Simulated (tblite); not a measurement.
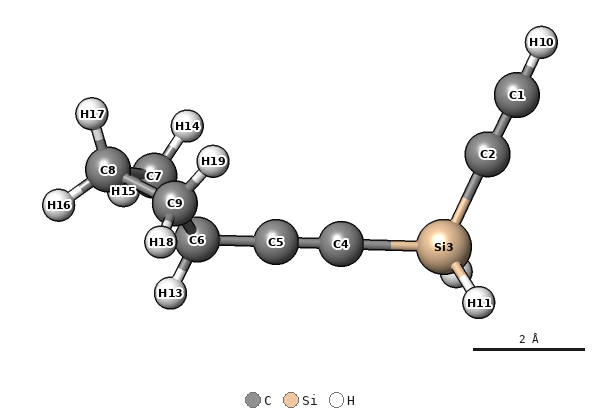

Fig. 1: The starting structure (ball-and-stick view, seen at a tilt; atoms are numbered from 1 in the order of the input).

**Geometry relaxation, with input and output: C8H10Si (part 1 of 4)**

- system: C8H10Si, SMILES C#C[SiH2]C#CC1CCC1
- method: GFN2-xTB geometry optimisation, gas phase (tblite 0.8.0)

It belongs to a series of runs on one base structure; here: constitutional isomer.

Input
```
{"job": {"kind": "relax", "xc": "GFN2-xTB", "basis": "xTB"}, "charge": 0, "multiplicity": 1}
C      4.642000     0.316700     1.188800
C      3.936100    -0.424900     0.545600
Si     2.866000    -1.601000    -0.431300
C      1.060800    -1.051100    -0.436700
C     -0.089000    -0.710400    -0.413400
C     -1.475700    -0.286300    -0.413100
C     -1.724600     1.206600    -0.767200
C     -2.831000     1.196500     0.309800
C     -2.063400     0.036000     0.985000
H      5.241700     0.984600     1.757500
H      2.962100    -2.969700     0.126800
H      3.346400    -1.664700    -1.832800
H     -2.122800    -0.959600    -0.977500
H     -0.894800     1.884100    -0.528600
H     -2.063800     1.407100    -1.783900
H     -3.822600     0.900600    -0.069900
H     -2.941000     2.109500     0.897600
H     -2.692900    -0.748000     1.427100
H     -1.343100     0.383300     1.738300
```

The first line tells a small driver script what to run in tblite; the rest is the geometry in Å.

Run as:
```bash
OMP_NUM_THREADS=1 python <driver script> task.json out
```

Log
```
step      E/eV     max force
  0    -647.46100    1.617
  1    -647.48439    3.238
  2    -647.55000    0.703
  3    -647.57139    0.627
  4    -647.57504    1.534
  5    -647.58958    0.164
  6    -647.59270    0.196
  7    -647.59973    0.179
  8    -647.60433    0.195
  9    -647.60984    0.169
 10    -647.61240    0.105
 11    -647.61353    0.079
 12    -647.61416    0.060
 13    -647.61488    0.085
 14    -647.61577    0.090
 15    -647.61693    0.099
 16    -647.61821    0.100
 17    -647.61940    0.096
 18    -647.62044    0.101
 19    -647.62154    0.109
 20    -647.62295    0.106
 21    -647.62472    0.121
 22    -647.62639    0.092
 23    -647.62739    0.050
 24    -647.62788    0.056
 25    -647.62833    0.055
 26    -647.62891    0.054
 27    -647.62950    0.063
 28    -647.62999    0.063
 29    -647.63036    0.052
 30    -647.63070    0.045
 31    -647.63102    0.053
 32    -647.63129    0.038
 33    -647.63151    0.039
 34    -647.63178    0.046
 35    -647.63224    0.072
 36    -647.63298    0.105
 37    -647.63396    0.101
 38    -647.63494    0.080
 39    -647.63581    0.079
 40    -647.63664    0.076
 41    -647.63750    0.098
 42    -647.63826    0.078
 43    -647.63885    0.049
 44    -647.63935    0.048
 45    -647.63962    0.064
 46    -647.63994    0.049
 47    -647.64011    0.026
 48    -647.64028    0.026
 49    -647.64038    0.034
 50    -647.64052    0.028
 51    -647.64062    0.021
 52    -647.64070    0.019
 53    -647.64076    0.018
 54    -647.64081    0.016
 55    -647.64087    0.021
 56    -647.64094    0.022
 57    -647.64102    0.019
 58    -647.64110    0.018
 59    -647.64116    0.017
 60    -647.64122    0.018
 61    -647.64130    0.030
 62    -647.64140    0.032
 63    -647.64150    0.024
 64    -647.64160    0.020
 65    -647.64169    0.022
 66    -647.64178    0.031
 67    -647.64188    0.025
 68    -647.64198    0.022
 69    -647.64210    0.025
 70    -647.64225    0.048
 71    -647.64244    0.061
 72    -647.64265    0.050
 73    -647.64285    0.035
 74    -647.64306    0.042
 75    -647.64332    0.044
 76    -647.64362    0.050
 77    -647.64388    0.035
 78    -647.64410    0.031
 79    -647.64433    0.043
 80    -647.64464    0.061
 81    -647.64499    0.053
 82    -647.64522    0.024
 83    -647.64532    0.020
 84    -647.64537    0.036
 85    -647.64543    0.030
 86    -647.64547    0.014
 87    -647.64549    0.008
```

Trajectory as extended XYZ (Å, eV, eV/Å), 42 of the 88 frames kept, from step=0 to step=87
```
19
Properties=species:S:1:pos:R:3:forces:R:3 step=0 energy=-647.46100
C     4.6420    0.3167    1.1888   -0.3200  -0.2440  -0.2280
C     3.9361   -0.4249    0.5456    0.1700   0.2600   0.2530
Si    2.8660   -1.6010   -0.4313   -0.5090   0.0440  -0.1600
C     1.0608   -1.0511   -0.4367    1.5710  -0.3660   0.1150
C    -0.0890   -0.7104   -0.4134   -0.9460   0.0650  -0.2310
C    -1.4757   -0.2863   -0.4131    1.0620   0.6580   0.6720
C    -1.7246    1.2066   -0.7672   -0.7690  -0.1580  -0.3430
C    -2.8310    1.1965    0.3098    0.4080   0.2650   0.3400
C    -2.0634    0.0360    0.9850   -1.0040  -0.2730  -0.0270
H     5.2417    0.9846    1.7575   -0.1840  -0.2540  -0.2180
H     2.9621   -2.9697    0.1268   -0.0450   0.2420   0.0830
H     3.3464   -1.6647   -1.8328   -0.0650   0.1600   0.1910
H    -2.1228   -0.9596   -0.9775    0.1260   0.0580   0.0210
H    -0.8948    1.8841   -0.5286   -0.2090  -0.4190   0.0540
H    -2.0638    1.4071   -1.7839    0.0970  -0.0020  -0.0440
H    -3.8226    0.9006   -0.0699    0.5200   0.0320   0.0710
H    -2.9410    2.1095    0.8976   -0.0210  -0.0510  -0.0350
H    -2.6929   -0.7480    1.4271    0.2140   0.1280  -0.0220
H    -1.3431    0.3833    1.7383   -0.0980  -0.1420  -0.4920
19
Properties=species:S:1:pos:R:3:forces:R:3 step=2 energy=-647.55000
C     4.6384    0.3160    1.1876   -0.3280  -0.2700  -0.2450
C     3.9340   -0.4245    0.5468   -0.0890   0.0030   0.0200
Si    2.8548   -1.5998   -0.4352    0.0590   0.0180   0.0050
C     1.0774   -1.0530   -0.4327    0.1170   0.0440   0.0990
C    -0.0842   -0.7178   -0.4204    0.2000  -0.0500  -0.0580
C    -1.4524   -0.2687   -0.3957   -0.1860  -0.1970  -0.0920
C    -1.7446    1.2034   -0.7749    0.1480   0.0890   0.2280
C    -2.8210    1.2031    0.3186   -0.1690  -0.0430  -0.0520
C    -2.0892    0.0308    0.9846    0.2790   0.3020  -0.0140
H     5.2357    0.9763    1.7504    0.0080  -0.0410  -0.0350
H     2.9608   -2.9622    0.1295   -0.0480   0.1850   0.0900
H     3.3445   -1.6596   -1.8271   -0.0390   0.1460   0.0870
H    -2.1166   -0.9557   -0.9750    0.5140   0.3670   0.3090
H    -0.9024    1.8707   -0.5275   -0.2970  -0.3290  -0.0410
H    -2.0617    1.4069   -1.7867   -0.0860  -0.0250  -0.2740
H    -3.8063    0.9020   -0.0675    0.3300   0.0710   0.0720
H    -2.9414    2.1091    0.8973    0.0250   0.1770   0.1300
H    -2.6883   -0.7462    1.4272   -0.2160  -0.2910   0.1300
H    -1.3472    0.3784    1.7227   -0.2210  -0.1570  -0.3590
19
Properties=species:S:1:pos:R:3:forces:R:3 step=4 energy=-647.57504
C     4.6309    0.3133    1.1844   -0.9280  -0.9210  -0.8020
C     3.9199   -0.4332    0.5406    0.6770   0.8100   0.7000
Si    2.8543   -1.5983   -0.4362    0.0650  -0.1430  -0.0720
C     1.0895   -1.0512   -0.4260   -0.2070   0.1240   0.0670
C    -0.0743   -0.7223   -0.4259    0.0400   0.0920   0.0550
C    -1.4478   -0.2682   -0.3911    0.2410   0.1640   0.0950
C    -1.7492    1.2040   -0.7718   -0.1540  -0.1880  -0.2730
C    -2.8220    1.2066    0.3217    0.1800   0.1720   0.0990
C    -2.0916    0.0371    0.9832   -0.2160  -0.3920  -0.0930
H     5.2313    0.9683    1.7436    0.0690   0.0410   0.0340
H     2.9578   -2.9501    0.1355   -0.0340   0.0520   0.1140
H     3.3419   -1.6499   -1.8209    0.0050   0.1190  -0.0440
H    -2.0907   -0.9384   -0.9606    0.0280  -0.1340  -0.0890
H    -0.9173    1.8512   -0.5280    0.1690   0.1130   0.0680
H    -2.0643    1.4049   -1.7986   -0.0030  -0.0930   0.1100
H    -3.7864    0.9051   -0.0641   -0.2170  -0.0430  -0.0870
H    -2.9403    2.1168    0.9031    0.0390   0.0510   0.0450
H    -2.6947   -0.7566    1.4320    0.0400   0.0970  -0.0890
H    -1.3569    0.3702    1.7013    0.2060   0.0790   0.1590
19
Properties=species:S:1:pos:R:3:forces:R:3 step=6 energy=-647.59270
C     4.6240    0.3080    1.1795    0.0070   0.0590   0.0440
C     3.9200   -0.4302    0.5434   -0.1610  -0.0860  -0.0710
Si    2.8563   -1.6001   -0.4370   -0.0100  -0.0230  -0.0240
C     1.0883   -1.0486   -0.4236    0.0340   0.0480   0.0590
C    -0.0739   -0.7196   -0.4247    0.0130   0.1100   0.0630
C    -1.4437   -0.2655   -0.3896    0.0130   0.0080  -0.0150
C    -1.7509    1.2008   -0.7758    0.0450  -0.0050  -0.0100
C    -2.8195    1.2092    0.3231   -0.0080  -0.0060  -0.0040
C    -2.0939    0.0310    0.9817    0.0440  -0.0290   0.0120
H     5.2299    0.9656    1.7413   -0.0570  -0.0890  -0.0780
H     2.9567   -2.9479    0.1392   -0.0260   0.0210   0.1150
H     3.3419   -1.6460   -1.8217    0.0110   0.1080  -0.0500
H    -2.0868   -0.9398   -0.9612    0.0850  -0.0850  -0.0500
H    -0.9155    1.8516   -0.5270    0.0400   0.0220  -0.0040
H    -2.0651    1.4023   -1.7980   -0.0360  -0.0800   0.0010
H    -3.7891    0.9050   -0.0654   -0.0620   0.0300  -0.0090
H    -2.9390    2.1192    0.9050    0.0560   0.0250   0.0300
H    -2.6954   -0.7564    1.4306   -0.0330  -0.0140  -0.0470
H    -1.3539    0.3706    1.7024    0.0470  -0.0150   0.0370
19
Properties=species:S:1:pos:R:3:forces:R:3 step=8 energy=-647.60433
C     4.6100    0.3026    1.1735   -0.0020   0.0170   0.0130
C     3.9026   -0.4339    0.5409   -0.0800  -0.0370  -0.0370
Si    2.8566   -1.6050   -0.4414   -0.1560  -0.0090  -0.0630
C     1.0925   -1.0394   -0.4127    0.0520   0.0200   0.0230
C    -0.0681   -0.7052   -0.4171    0.1480   0.0290   0.0500
C    -1.4376   -0.2624   -0.3888   -0.0710  -0.0880  -0.0220
C    -1.7487    1.1973   -0.7791   -0.0150   0.1140   0.1110
C    -2.8181    1.2114    0.3244   -0.0330  -0.0430   0.0070
C    -2.0914    0.0244    0.9806   -0.0130   0.1860   0.0560
H     5.2220    0.9521    1.7295    0.0250   0.0290   0.0200
H     2.9517   -2.9405    0.1580   -0.0140  -0.0310   0.0690
H     3.3425   -1.6268   -1.8269    0.0010   0.0530  -0.0310
H    -2.0665   -0.9473   -0.9643    0.0520  -0.0650  -0.0450
H    -0.9126    1.8501   -0.5270   -0.0300  -0.0040  -0.0790
H    -2.0708    1.3898   -1.8003    0.0050  -0.0400   0.0080
H    -3.7939    0.9096   -0.0666    0.1040   0.0910   0.0820
H    -2.9306    2.1260    0.9117    0.0610  -0.1490  -0.0860
H    -2.7015   -0.7606    1.4248    0.0370   0.0120  -0.0530
H    -1.3479    0.3669    1.7029   -0.0720  -0.0870  -0.0240
19
Properties=species:S:1:pos:R:3:forces:R:3 step=11 energy=-647.61353
C     4.5940    0.2967    1.1670    0.0050  -0.0020   0.0000
C     3.8811   -0.4378    0.5376    0.0240   0.0280   0.0110
Si    2.8481   -1.6127   -0.4507    0.0260  -0.0120   0.0120
C     1.1002   -1.0279   -0.4001   -0.0160   0.0110  -0.0150
C    -0.0568   -0.6865   -0.4047   -0.0350   0.0060   0.0270
C    -1.4332   -0.2632   -0.3872    0.0090   0.0100   0.0130
C    -1.7499    1.1983   -0.7769    0.0000  -0.0380  -0.0250
C    -2.8154    1.2115    0.3265    0.0380   0.0070  -0.0030
C    -2.0925    0.0270    0.9807   -0.0090  -0.0360  -0.0280
H     5.2157    0.9409    1.7193   -0.0040   0.0260   0.0180
H     2.9449   -2.9352    0.1818   -0.0160  -0.0200  -0.0250
H     3.3423   -1.6033   -1.8346   -0.0240  -0.0160  -0.0020
H    -2.0414   -0.9609   -0.9713    0.0310  -0.0040   0.0060
H    -0.9116    1.8500   -0.5346   -0.0270   0.0230  -0.0710
H    -2.0755    1.3746   -1.8000    0.0050   0.0180   0.0130
H    -3.7919    0.9216   -0.0608    0.0050   0.0300   0.0400
H    -2.9169    2.1220    0.9125    0.0270   0.0010   0.0090
H    -2.7035   -0.7623    1.4141    0.0100   0.0030  -0.0090
H    -1.3474    0.3564    1.7037   -0.0490  -0.0330   0.0280
19
Properties=species:S:1:pos:R:3:forces:R:3 step=13 energy=-647.61488
C     4.5945    0.2971    1.1674    0.0230   0.0210   0.0180
C     3.8810   -0.4365    0.5376    0.0060  -0.0030  -0.0070
Si    2.8479   -1.6140   -0.4508    0.0210   0.0250   0.0310
C     1.0996   -1.0264   -0.4007    0.0160  -0.0020  -0.0080
C    -0.0573   -0.6849   -0.4013    0.0030  -0.0090   0.0130
C    -1.4333   -0.2636   -0.3866    0.0280   0.0140  -0.0050
C    -1.7500    1.1968   -0.7774    0.0120  -0.0140  -0.0410
C    -2.8129    1.2114    0.3264    0.0070   0.0160   0.0080
C    -2.0933    0.0266    0.9793    0.0070  -0.0510   0.0010
H     5.2155    0.9431    1.7207   -0.0260   0.0000  -0.0050
H     2.9432   -2.9372    0.1814   -0.0150  -0.0090  -0.0280
H     3.3404   -1.6033   -1.8355   -0.0230  -0.0190   0.0040
H    -2.0379   -0.9630   -0.9720    0.0170  -0.0040   0.0060
H    -0.9137    1.8522   -0.5416    0.0060   0.0180  -0.0350
H    -2.0754    1.3749   -1.7988   -0.0300   0.0010  -0.0380
H    -3.7905    0.9255   -0.0564   -0.0390   0.0050   0.0030
H    -2.9133    2.1199    0.9122    0.0370   0.0610   0.0470
H    -2.7024   -0.7619    1.4122   -0.0460  -0.0420   0.0010
H    -1.3520    0.3524    1.7062   -0.0030  -0.0090   0.0350
19
Properties=species:S:1:pos:R:3:forces:R:3 step=15 energy=-647.61693
C     4.5943    0.2979    1.1679    0.0130   0.0220   0.0150
C     3.8801   -0.4342    0.5374    0.0080  -0.0230  -0.0100
Si    2.8486   -1.6148   -0.4493   -0.0050   0.0330   0.0130
C     1.1011   -1.0228   -0.4008    0.0490  -0.0170   0.0080
C    -0.0556   -0.6815   -0.3938    0.0710  -0.0210  -0.0170
C    -1.4306   -0.2635   -0.3858    0.0110  -0.0070  -0.0150
C    -1.7498    1.1938   -0.7814   -0.0130   0.0570  -0.0020
C    -2.8080    1.2130    0.3274   -0.0400   0.0110   0.0230
C    -2.0944    0.0221    0.9773   -0.0060   0.0160   0.0470
H     5.2123    0.9457    1.7216   -0.0150   0.0070   0.0010
H     2.9383   -2.9404    0.1805   -0.0070   0.0080  -0.0310
H     3.3351   -1.6024   -1.8371   -0.0170  -0.0230   0.0210
H    -2.0272   -0.9675   -0.9727   -0.0130  -0.0080  -0.0050
H    -0.9168    1.8568   -0.5570    0.0390  -0.0010   0.0050
H    -2.0786    1.3737   -1.8007   -0.0620  -0.0400  -0.0660
H    -3.7907    0.9339   -0.0481   -0.0280   0.0070  -0.0140
H    -2.9024    2.1216    0.9159    0.0560   0.0380   0.0300
H    -2.7053   -0.7656    1.4080   -0.0740  -0.0550  -0.0220
H    -1.3600    0.3436    1.7128    0.0330  -0.0040   0.0190
19
Properties=species:S:1:pos:R:3:forces:R:3 step=17 energy=-647.61940
C     4.5930    0.2991    1.1684   -0.0100   0.0080   0.0000
C     3.8790   -0.4324    0.5369    0.0370  -0.0170   0.0090
Si    2.8501   -1.6147   -0.4470    0.0080  -0.0060  -0.0170
C     1.1068   -1.0184   -0.3993    0.0190  -0.0080   0.0260
C    -0.0494   -0.6771   -0.3847    0.0390   0.0060  -0.0430
C    -1.4255   -0.2629   -0.3851   -0.0210  -0.0040   0.0040
C    -1.7511    1.1927   -0.7874   -0.0340   0.0490   0.0360
C    -2.8035    1.2163    0.3306   -0.0270   0.0030   0.0160
C    -2.0969    0.0164    0.9771   -0.0200   0.0570   0.0280
H     5.2067    0.9490    1.7224    0.0110   0.0290   0.0210
H     2.9310   -2.9430    0.1784    0.0080   0.0140  -0.0260
H     3.3267   -1.6016   -1.8377    0.0020  -0.0260   0.0180
H    -2.0121   -0.9741   -0.9740   -0.0260   0.0090  -0.0020
H    -0.9185    1.8622   -0.5771    0.0230  -0.0300   0.0250
H    -2.0875    1.3679   -1.8072   -0.0590  -0.0760   0.0040
H    -3.7927    0.9463   -0.0380    0.0120   0.0320  -0.0040
H    -2.8833    2.1265    0.9231    0.0490  -0.0290  -0.0150
H    -2.7143   -0.7740    1.3999   -0.0350   0.0080  -0.0670
H    -1.3683    0.3310    1.7225    0.0250  -0.0180  -0.0120
19
Properties=species:S:1:pos:R:3:forces:R:3 step=19 energy=-647.62154
C     4.5927    0.3016    1.1697   -0.0100   0.0100   0.0020
C     3.8821   -0.4324    0.5373    0.0480  -0.0110   0.0180
Si    2.8526   -1.6144   -0.4455    0.0210  -0.0160  -0.0120
C     1.1122   -1.0164   -0.3968   -0.0360   0.0150   0.0330
C    -0.0436   -0.6740   -0.3818   -0.0490   0.0410  -0.0380
C    -1.4227   -0.2621   -0.3841   -0.0130   0.0150   0.0130
C    -1.7543    1.1945   -0.7900   -0.0060  -0.0500   0.0150
C    -2.8017    1.2193    0.3341    0.0300   0.0060  -0.0060
C    -2.1001    0.0149    0.9785    0.0020  -0.0010  -0.0400
H     5.2033    0.9540    1.7248    0.0070   0.0220   0.0140
H     2.9265   -2.9445    0.1734    0.0200  -0.0050  -0.0050
H     3.3207   -1.6044   -1.8368    0.0280  -0.0200  -0.0200
H    -2.0042   -0.9776   -0.9747   -0.0160   0.0340   0.0160
H    -0.9181    1.8643   -0.5900   -0.0260  -0.0390   0.0150
H    -2.0987    1.3586   -1.8115   -0.0290  -0.0640   0.0830
H    -3.7943    0.9573   -0.0311    0.0160   0.0430   0.0110
H    -2.8659    2.1292    0.9281    0.0130  -0.0220  -0.0100
H    -2.7239   -0.7795    1.3892    0.0080   0.0640  -0.0680
H    -1.3724    0.3209    1.7294   -0.0070  -0.0250  -0.0250
19
Properties=species:S:1:pos:R:3:forces:R:3 step=21 energy=-647.62472
C     4.5931    0.3075    1.1730    0.0040   0.0170   0.0130
C     3.8916   -0.4342    0.5389    0.0300  -0.0210   0.0060
Si    2.8573   -1.6142   -0.4441   -0.0100   0.0180   0.0100
C     1.1171   -1.0126   -0.3906   -0.0470   0.0300   0.0280
C    -0.0381   -0.6667   -0.3812   -0.0710   0.0380  -0.0060
C    -1.4204   -0.2605   -0.3825    0.0180   0.0040  -0.0140
C    -1.7593    1.1937   -0.7921    0.0390  -0.1100  -0.0300
C    -2.7971    1.2240    0.3388    0.0600   0.0170  -0.0130
C    -2.1043    0.0136    0.9779    0.0340  -0.0710  -0.0710
H     5.1989    0.9642    1.7302   -0.0160  -0.0060  -0.0100
H     2.9221   -2.9478    0.1645    0.0310  -0.0230   0.0250
H     3.3144   -1.6115   -1.8371    0.0500  -0.0030  -0.0480
H    -1.9958   -0.9798   -0.9745   -0.0170   0.0310   0.0180
H    -0.9196    1.8641   -0.6077   -0.0570  -0.0250  -0.0030
H    -2.1182    1.3393   -1.8112   -0.0020  -0.0120   0.0780
H    -3.7953    0.9776   -0.0199    0.0010   0.0390   0.0220
H    -2.8388    2.1314    0.9345   -0.0260   0.0420   0.0280
H    -2.7380   -0.7824    1.3675    0.0090   0.0530  -0.0120
H    -1.3792    0.3038    1.7376   -0.0300  -0.0180  -0.0210
19
Properties=species:S:1:pos:R:3:forces:R:3 step=23 energy=-647.62739
C     4.5915    0.3134    1.1760    0.0010   0.0020   0.0040
C     3.9005   -0.4371    0.5405    0.0090  -0.0290  -0.0080
Si    2.8601   -1.6137   -0.4428   -0.0240   0.0230   0.0020
C     1.1209   -1.0049   -0.3814    0.0060   0.0200   0.0170
C    -0.0332   -0.6554   -0.3778   -0.0020  -0.0100   0.0110
C    -1.4163   -0.2595   -0.3816    0.0000  -0.0300  -0.0340
C    -1.7624    1.1872   -0.7962    0.0160  -0.0220  -0.0200
C    -2.7882    1.2302    0.3437    0.0220   0.0130   0.0100
C    -2.1071    0.0083    0.9735    0.0130  -0.0330  -0.0160
H     5.1924    0.9738    1.7345   -0.0170  -0.0100  -0.0130
H     2.9176   -2.9523    0.1592    0.0360   0.0050   0.0230
H     3.3096   -1.6162   -1.8407    0.0430   0.0080  -0.0070
H    -1.9831   -0.9828   -0.9742   -0.0420  -0.0140  -0.0140
H    -0.9252    1.8633   -0.6307   -0.0170  -0.0010  -0.0120
H    -2.1395    1.3175   -1.8080   -0.0030   0.0250  -0.0140
H    -3.7952    1.0040   -0.0042    0.0100   0.0300   0.0260
H    -2.8087    2.1358    0.9434   -0.0190   0.0410   0.0220
H    -2.7531   -0.7842    1.3432   -0.0200  -0.0070   0.0330
H    -1.3902    0.2819    1.7459   -0.0110  -0.0110  -0.0100
19
Properties=species:S:1:pos:R:3:forces:R:3 step=25 energy=-647.62833
C     4.5896    0.3145    1.1765   -0.0100  -0.0160  -0.0090
C     3.9029   -0.4396    0.5406    0.0100  -0.0160  -0.0030
Si    2.8596   -1.6131   -0.4429    0.0100  -0.0080  -0.0120
C     1.1228   -1.0000   -0.3766    0.0170   0.0130   0.0100
C    -0.0313   -0.6513   -0.3749    0.0080  -0.0310  -0.0010
C    -1.4148   -0.2609   -0.3830   -0.0330  -0.0220  -0.0120
C    -1.7629    1.1835   -0.7991   -0.0220   0.0350   0.0030
C    -2.7832    1.2332    0.3461   -0.0050   0.0030   0.0150
C    -2.1078    0.0043    0.9707   -0.0230   0.0150   0.0190
H     5.1887    0.9760    1.7346   -0.0040   0.0030  -0.0010
H     2.9177   -2.9530    0.1601    0.0300   0.0300   0.0070
H     3.3104   -1.6157   -1.8425    0.0270   0.0080   0.0270
H    -1.9791   -0.9856   -0.9753   -0.0380  -0.0290  -0.0270
H    -0.9284    1.8632   -0.6406    0.0210   0.0040  -0.0120
H    -2.1469    1.3112   -1.8079   -0.0070   0.0210  -0.0340
H    -3.7941    1.0157    0.0036    0.0120   0.0200   0.0190
H    -2.7986    2.1395    0.9479    0.0110  -0.0040  -0.0040
H    -2.7594   -0.7854    1.3366   -0.0190  -0.0120   0.0220
H    -1.3951    0.2727    1.7482    0.0140  -0.0140  -0.0050
```

Time and hardware: the GFN2-xTB geometry optimisation behind this (19 atoms in its input) took 3.5 s (wall time) on one thread of Intel Xeon at 2.5 GHz, with a peak memory of 0.18 GiB. The host was shared with other jobs.
